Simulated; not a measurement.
**Geometry relaxation, with input and output: ThPd2Si2**

System: ThPd2Si2 (I4/mmm, 5 atoms in the cell).
Method: DFT PBEsol, scalar-relativistic, plane waves, PAW, no spin polarisation.

It belongs to a series of runs on one base structure; here: volume 17.440 Å³/atom. Figures and captions count atoms from 1; the log counts them from 0 in places.

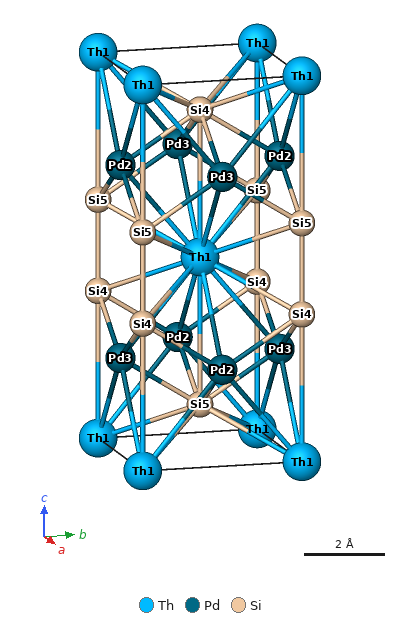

Fig. 1: The starting structure (ball-and-stick view of the cell 2 times as large as that of the calculation, set on its symmetry axes, seen slightly off an axis; atoms are numbered from 1 in the order of the input). An atom can appear more than once, as a periodic image.

Summary

```tsv
quantity	value
outcome	converged
space group (tolerance 0.01 Å)	I4/mmm (139)
electrons treated	56
free energy	−28117.4209 eV
Fermi energy	16.118 eV
gap on the k-point mesh	none (metallic)
pressure	0.00 GPa
final volume	87.20 Å³
largest force (length of the vector) at the end	0.002 eV/Å
final cell	a = 5.798 Å, b = 5.798 Å, c = 5.798 Å, α = 137.73°, β = 137.73°, γ = 61.31°
hardware	4 threads of Intel Xeon (Granite Rapids), 32 GiB of memory available, shared host
wall time	4.8 s (CPU time 17 s)
peak memory	0.67 GiB
```

Notes

Spin–orbit coupling is left out, which matters for Th.

Input file
```yaml
crystal:
  lattice:
    - [-2.0905980424, 2.0905980424, 4.9880063467]
    - [2.0905980424, -2.0905980424, 4.9880063467]
    - [2.0905980424, 2.0905980424, -4.9880063467]
  atoms:
    - { symbol: Th, position: [0.0, 0.0, 0.0] }
    - { symbol: Pd, position: [0.75, 0.25, 0.5] }
    - { symbol: Pd, position: [0.25, 0.75, 0.5] }
    - { symbol: Si, position: [0.3817423468, 0.3817423468, 0.0] }
    - { symbol: Si, position: [0.6182576532, 0.6182576532, 0.0] }
basis:
  ecutwfc: 420
  ecutrho_ratio: 4
kpoints:
  mp_grid: { grid: [10, 10, 10] }
hamiltonian:
  xc: pbesol
scf:
  occupations: { method: gaussian, width: 0.05 }
output:
  forces: true
  stress: true
  eigenvalues: true
relax:
  f_tol: 0.01
  max_steps: 40
  cell: { stress_tol: 0.1, fix: [volume] }
```

Launch command:
```bash
dft run input.yaml --threads 4 --pin off --max-ram 8192MiB --backend cpu --events-out ev --progress --plain --runs-dir out
```

The program's output
```
Engine: dft, x86_64-unknown-linux-gnu
Pseudopotentials: kind: paw
Pseudopotential: Th, paw, valence charge 12, recommended cutoff 420 eV (normal), Th.paw
Pseudopotential: Pd, paw, valence charge 18, recommended cutoff 420 eV (normal), Pd.paw
Pseudopotential: Si, paw, valence charge 4, recommended cutoff 420 eV (normal), Si.paw
Functional definition: PBEsol
  exchange = pbesol_x
  correlation = pbesol_c
Crystal: 5 atoms, lattice volume = 87.202 Å³
Basis set: ecut = 420 eV, 1669 PW (Γ), exchange–correlation on 80×80×80 points (8 copies of the dense FFT grid, shifted against one another)
Bands: 34, of which v1, the nominal top of the filled ones, is band 28 counted from 1 (27 counted from 0)
Symmetry: 16 space group operations
Space group: I4/mmm (ITA 139), of the structure as read, at distance tolerance 4.4e-5 Å
k-points: 102 of 1000
Non-local potential: Th, projectors of the file, l = 0: 3, l = 1: 2, l = 2: 2, l = 3: 3
Non-local potential: Pd, projectors of the file, l = 0: 2, l = 1: 2, l = 2: 2, l = 3: 1
Non-local potential: Si, projectors of the file, l = 0: 2, l = 1: 2, l = 2: 2
PAW form: soft (Blöchl's): semilocal exchange-correlation on the pseudo side does not see the compensation charge
PAW frozen core: Th, regenerated for the run's functional, and the local potential with it (the file was generated under x = pbe(κ = 0.804, μ = 0.2195149727645171), c = pbe(β = 0.06672455060314922))
PAW frozen core: Pd, regenerated for the run's functional, and the local potential with it (the file was generated under x = pbe(κ = 0.804, μ = 0.2195149727645171), c = pbe(β = 0.06672455060314922))
PAW frozen core: Si, regenerated for the run's functional, and the local potential with it (the file was generated under x = pbe(κ = 0.804, μ = 0.2195149727645171), c = pbe(β = 0.06672455060314922))
PAW one-centre angular grid: Th, 590 points (default); XC on 64 Gauss nodes
PAW one-centre angular grid: Pd, 590 points (default); XC on 64 Gauss nodes
PAW one-centre angular grid: Si, 110 points (default); XC on 64 Gauss nodes
Initial density: superposition of atomic densities (neutral atoms: chi_scale 0, normalization atom), corrected by the library's trained network
Initial wavefunctions: pseudopotential atomic-orbital guess
Functional: x = pbesol(κ = 0.804, μ = 0.12345679012345678), c = pbesol(β = 0.046)
SCF iter   1: F=—  HF=-28117.427537 eV  |F-HF|=—  |Δ(HF+E_count)|=         —  Δρ=5.88e-3  dr2=2.97e-2  ethr=1.77e-3  ⟨swp⟩=6.1  Hψ=13871  notcnv=0  defer=2
preconditioner: auto → Kerker (q_TF=auto, 2.534 Å⁻¹)  [metal: Δε(μ)=0.014 eV  Ē_g=7.880 eV  σ=0.050 eV  W_gap=0.15  n_scr=32 (ndim 8)  ℏωp=24.5 eV  f_vac=0.000  D(μ)=2.37/eV (n_scr^D=14)]
SCF iter   2: F=—  HF=-28117.422295 eV  |F-HF|=—  |Δ(HF+E_count)|=   5.24e-3  Δρ=2.15e-3  dr2=6.25e-3  ethr=5.31e-5  ⟨swp⟩=2.2  Hψ=6089  notcnv=0  defer=25
SCF iter   3: F=—  HF=-28117.421411 eV  |F-HF|=—  |Δ(HF+E_count)|=   8.84e-4  Δρ=1.23e-3  dr2=1.95e-3  ethr=1.12e-5  ⟨swp⟩=1.4  Hψ=3809  notcnv=0  defer=25
SCF iter   4: F=—  HF=-28117.420880 eV  |F-HF|=—  |Δ(HF+E_count)|=   5.32e-4  Δρ=1.44e-4  dr2=1.81e-5  ethr=3.49e-6  ⟨swp⟩=2.0  Hψ=4953  notcnv=0  defer=25
SCF iter   5: F=—  HF=-28117.420875 eV  |F-HF|=—  |Δ(HF+E_count)|=   4.83e-6  Δρ=3.09e-5  dr2=8.82e-7  ethr=3.23e-8  ⟨swp⟩=2.0  Hψ=4868  notcnv=0  defer=25
SCF iter   6: F=-28117.420875 eV  HF=-28117.420875 eV  |F-HF|=4.68e-8  |Δ(HF+E_count)|=   1.07e-7  Δρ=7.36e-6  dr2=6.60e-8  ethr=1.79e-10  ⟨swp⟩=9.4  Hψ=16627  notcnv=0
SCF 1 converged in 6 iterations: F = -28117.420875 eV  dr2 = 6.60e-8
  greatest PAW one-centre occupation: 0.999 electrons in one spin orbital (limit 2), on the Pd atom at site 2 (counted from 0), in its partial waves of l = 0
relax step   1: F+E_penalty+E_count = -28117.42087457 eV  Δ(F+E_penalty+E_count) = +0.000e0 eV  max|allowed force component| = 2.446e-3 eV/Å  Δτ_max = 0.0000 Å  P = +0.004 GPa  Ω = 87.202 Å³  fix = [volume]  reactions: volume +0.004 GPa  (6 SCF iters, dr2 threshold 1.00e-7 eV, accepted)
Initial density: handed on by an earlier stage of this run
Initial wavefunctions: pseudopotential atomic-orbital guess (no wavefunctions were taken with the density)
iter 1 solved again at ethr=7.83e-8 eV; its pass at ethr=3.10e-3 eV (dr2=4.39e-5 eV) is discarded
SCF iter   1: F=—  HF=-28117.420880 eV  |F-HF|=—  |Δ(HF+E_count)|=         —  Δρ=7.32e-6  dr2=6.56e-8  ethr=7.83e-8  ⟨swp⟩=3.5  Hψ=23361  notcnv=0
preconditioner: auto → Kerker (q_TF=auto, 2.534 Å⁻¹)  [metal: Δε(μ)=0.016 eV  Ē_g=7.910 eV  σ=0.050 eV  W_gap=0.17  n_scr=32 (ndim 8)  ℏωp=24.5 eV  f_vac=0.000  D(μ)=2.35/eV (n_scr^D=14)]
SCF iter   2: F=—  HF=-28117.420875 eV  |F-HF|=—  |Δ(HF+E_count)|=   4.98e-6  Δρ=3.19e-6  dr2=1.17e-8  ethr=1.17e-10  ⟨swp⟩=2.7  Hψ=6777  notcnv=0
SCF iter   3: F=—  HF=-28117.420875 eV  |F-HF|=—  |Δ(HF+E_count)|=   1.17e-9  Δρ=2.02e-6  dr2=5.95e-9  ethr=2.09e-11  ⟨swp⟩=2.1  Hψ=4992  notcnv=0
SCF iter   4: F=-28117.420875 eV  HF=-28117.420875 eV  |F-HF|=1.06e-10  |Δ(HF+E_count)|=   1.05e-9  Δρ=4.10e-7  dr2=1.79e-10  ethr=1.00e-12  ⟨swp⟩=4.3  Hψ=15199  notcnv=0
SCF 2 converged in 4 iterations: F = -28117.420875 eV  dr2 = 1.79e-10
relax step   2: F+E_penalty+E_count = -28117.42087461 eV  Δ(F+E_penalty+E_count) = -3.790e-8 eV  max|allowed force component| = 2.429e-3 eV/Å  Δτ_max = 0.0000 Å  P = +0.004 GPa  Ω = 87.202 Å³  fix = [volume]  reactions: volume +0.004 GPa  stress off target by 2.18e-2 GPa on what of the cell is left free  SCF on the basis re-selected at this cell (its energy is not comparable with the rows above)  (4 SCF iters)
```

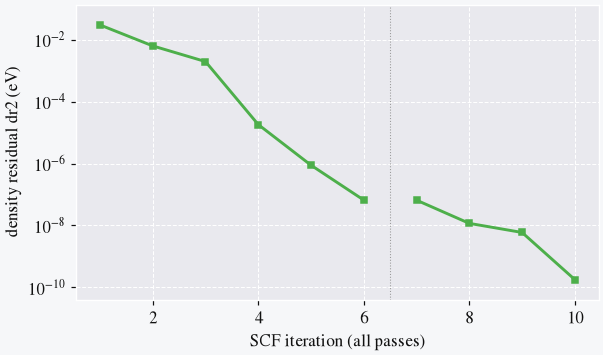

Fig. 2: Convergence of the self-consistent field: density residual dr2 against the SCF iteration. The dotted lines part the SCF passes of the relaxation: geometry steps, rejected trials and re-solves on a re-selected basis. The passes take 6 and 4 iterations.

```
basis re-selected at this cell: Δ(F+E_penalty+E_count) = -3.790e-8 eV, ΔP = -0.000 GPa vs the last step (what re-selecting the basis moved, of the pressure what is left beyond the Pulay correction that the steps carried, after the strain that the cell walked since its last selection, with what the two solves' SCF thresholds leave and, on support functions, any second-order correction that the steps lacked; it is no measure of the basis error at this ecutwfc). This SCF's stress stands 2.18e-2 GPa from its target on what of the cell is left free (relax.cell.stress_tol is 1.00e-1 GPa) and its largest allowed force component is 2.43e-3 eV/Å (relax.f_tol is 1.00e-2 eV/Å): within both
SCF converged after 4 iterations
Free energy (F): -28117.420875 eV
Harris-Foulkes:  -28117.420875 eV  (|F-HF|=1.06e-10)
Internal energy: -28117.417938 eV  (E = F + TS)
E sigma→0 (E₀):  -28117.419407 eV
Entropy (-TS):   -0.002936 eV (-0.587 meV/atom)
Fermi energy:    16.118165 eV
--- Per-component energies (eV) ---
  E_band       = -358.457911
  E_kinetic    = 1340.104572
  E_local      = -5750.271390  (includes V_loc(G=0)·N_el)
  E_nonlocal   = 644.460878
  E_hartree    = 2409.546186
  E_xc         = -836.784053
  E_vxc        = -701.785562  (∫ρ·V_xc dr)
  E_paw        = -20239.789162  (= ΣΔE_a)
  E_vpaw       = -710.059884  (= ΣTr[D̂ρ^β])
  E_aug_tail   = 0.000394  (compensation charges beyond the density's cutoff)
  E_ewald      = -5685.490860
  E_core_change = 0.805498  (= ΣΔE_core)
  E_smearing   = -0.002936  (= −TS)
  E_closure    = -0.000000  (closes the sum)
  Σ components = -28117.420875   (vs F -28117.420875, Δ=0.00e0)
--- Forces (eV/Å), atoms counted from 1 ---
  atom   1  Th     0.00000000     0.00000000     0.00000000
  atom   2  Pd     0.00000000     0.00000000     0.00000000
  atom   3  Pd     0.00000000    -0.00000000     0.00000000
  atom   4  Si     0.00000000     0.00000000    -0.00242924
  atom   5  Si    -0.00000000     0.00000000     0.00242924
  max |Σ_I F_I| component: 5.55e-17 eV/Å
--- Stress (GPa, compression-positive) ---
       -0.006775      -0.000000      -0.000000
       -0.000000      -0.006775      -0.000000
       -0.000000      -0.000000       0.025930
  P = ⅓ Tr σ = 0.0041 GPa (0.041 kbar)
--- Band table (eV; the first three rows and the last of 102) ---
  k-point 0: bands = ["-68.8945", "-68.8807", "-34.6825", "-34.6825", "-34.6810", "-34.6610", "-34.5887", "-34.5887", "-23.3490", "-1.3682", "-1.1721", "-1.1721", "5.3834", "8.4334", "9.6787", "11.1601", "11.2297", "11.2297", "12.8040", "12.8040", "12.9126", "13.4744", "13.4939", "13.6990", "14.4656", "14.4656", "14.7042", "14.7751", "16.4293", "16.4293", "17.9204", "18.2445", "18.6274", "18.6916"]
  k-point 1: bands = ["-68.8938", "-68.8813", "-34.6836", "-34.6800", "-34.6728", "-34.6619", "-34.5988", "-34.5879", "-23.3468", "-1.3606", "-1.2293", "-1.2045", "5.6195", "8.4748", "9.8648", "10.9194", "11.3425", "11.3533", "12.4400", "12.6320", "12.9021", "13.4238", "13.5429", "13.5544", "13.6806", "14.7781", "14.8531", "15.1854", "15.8941", "16.7173", "18.1090", "18.2699", "18.6449", "18.6533"]
  k-point 2: bands = ["-68.8921", "-68.8830", "-34.6865", "-34.6774", "-34.6643", "-34.6472", "-34.6252", "-34.5857", "-23.3410", "-1.3528", "-1.3417", "-1.2880", "6.1773", "8.5781", "10.1395", "10.6654", "11.6229", "11.6564", "11.9474", "12.0219", "12.8244", "13.1248", "13.1609", "13.2246", "13.5263", "14.8557", "15.3482", "15.4151", "15.4347", "17.3434", "18.3422", "18.4208", "18.5405", "18.5952"]
  k-point 101: bands = ["-68.8945", "-68.8807", "-34.6825", "-34.6825", "-34.6813", "-34.6609", "-34.5887", "-34.5887", "-23.3472", "-1.4756", "-1.1626", "-1.1626", "6.2964", "7.4560", "10.1029", "10.9296", "10.9296", "11.1842", "11.8531", "12.1264", "12.5183", "12.5183", "13.7037", "14.7040", "15.1047", "15.1047", "15.8281", "16.3821", "17.5787", "17.8328", "17.8328", "18.0306", "18.2791", "18.4477"]
--- Relaxed structure (1 steps of the walk, 1 accepted, 1 SCFs on fresh bases) ---
  F+E_penalty+E_count = -28117.42087461 eV   max|allowed force component| = 2.429e-3 eV/Å   (the final SCF, on the basis selected at the relaxed cell)
  cell:  # Å, volume = 87.2023 Å³
    - [-2.0905980424, 2.0905980424, 4.9880063467]
    - [2.0905980424, -2.0905980424, 4.9880063467]
    - [2.0905980424, 2.0905980424, -4.9880063467]
  atoms:
    - { symbol: Th, position: [0.0, 0.0, 0.0] }
    - { symbol: Pd, position: [0.7500000000000001, 0.25, 0.5000000000000001] }
    - { symbol: Pd, position: [0.25, 0.7500000000000001, 0.5000000000000001] }
    - { symbol: Si, position: [0.3817423468, 0.3817423468, 0.0] }
    - { symbol: Si, position: [0.6182576532, 0.6182576532, 0.0] }
```

Trajectory as extended XYZ (Å, eV, eV/Å), 2 frames, from step=1 to step=2
```
5
Lattice="-2.0906 2.0906 4.9880 2.0906 -2.0906 4.9880 2.0906 2.0906 -4.9880" Properties=species:S:1:pos:R:3:forces:R:3 step=1 energy=-28117.42087 pressure_GPa=0.00
Th    0.0000    0.0000    0.0000    0.0000   0.0000   0.0000
Pd    0.0000    2.0906    2.4940    0.0000   0.0000   0.0000
Pd    2.0906    0.0000    2.4940    0.0000   0.0000   0.0000
Si    0.0000    0.0000    3.8083    0.0000   0.0000  -0.0024
Si    0.0000    0.0000    6.1677    0.0000   0.0000   0.0024
5
Lattice="-2.0906 2.0906 4.9880 2.0906 -2.0906 4.9880 2.0906 2.0906 -4.9880" Properties=species:S:1:pos:R:3:forces:R:3 step=2 energy=-28117.42087 pressure_GPa=0.00
Th    0.0000    0.0000    0.0000    0.0000   0.0000   0.0000
Pd    0.0000    2.0906    2.4940    0.0000   0.0000   0.0000
Pd    2.0906    0.0000    2.4940    0.0000   0.0000   0.0000
Si    0.0000    0.0000    3.8083    0.0000   0.0000  -0.0024
Si    0.0000    0.0000    6.1677    0.0000   0.0000   0.0024
```

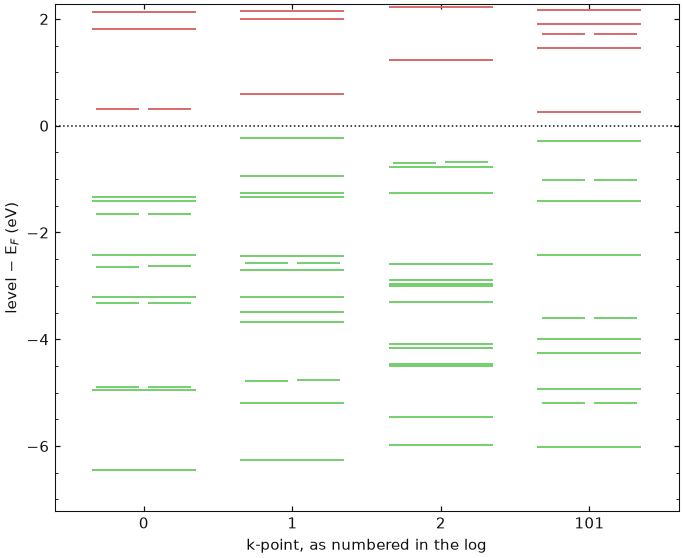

Fig. 3: Kohn–Sham levels near the Fermi level (dotted) at the few k-points that the log prints; levels within 0.02 eV of each other stand side by side. The system is metallic on the full mesh.
